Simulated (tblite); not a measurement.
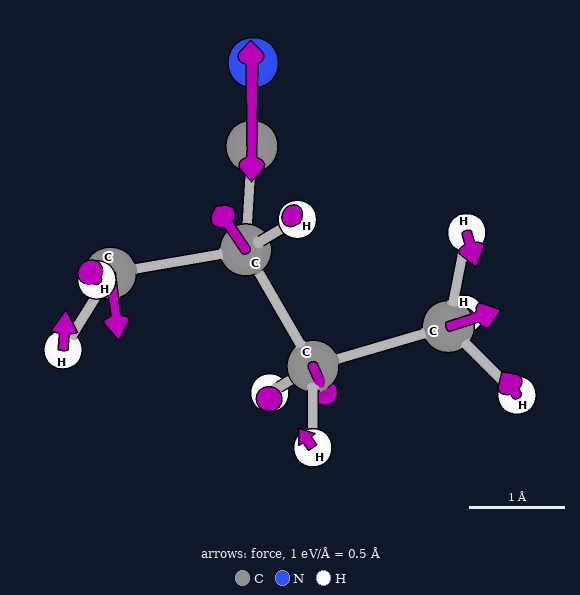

Starting geometry of C$_{5}$H$_{8}$N (multiplicity 2) with the computed forces as purple arrows. A ball-and-stick model, seen at a tilt.

These are results of tblite, GFN2-xTB geometry optimisation, gas phase, not measurements. 

**What follows when this structure is relaxed?**

It isn't relaxed: the largest force vector, on the N atom, is 3.38 eV/Å. The final displacements have little in common with the starting forces (cosine between the two patterns 0.20). After 82 geometry steps the energy has fallen by 0.629 eV. The atom that moves furthest after the best rigid fit is an H atom (0.87 Å). By element the largest moves are H 0.87 Å, N 0.41 Å, C 0.20 Å. Near-neighbour distances that change, for instance: C–C 1.499 → 1.538 Å, C–H 1.107 → 1.073 Å, C–H 1.124 → 1.092 Å, C–N 1.171 → 1.144 Å. Bond angles that change, for instance: C–C–H 115.7° → 108.1°, C–C–H 113.2° → 120.3°, C–C–C 109.8° → 103.9°. Groups turn about C–C by about 50°.

Timing: the GFN2-xTB geometry optimisation behind this (14 atoms in its input) took 0.28 s of wall time on one thread of Arm Neoverse V2, with a peak memory of 0.18 GiB. The host was shared with other jobs.
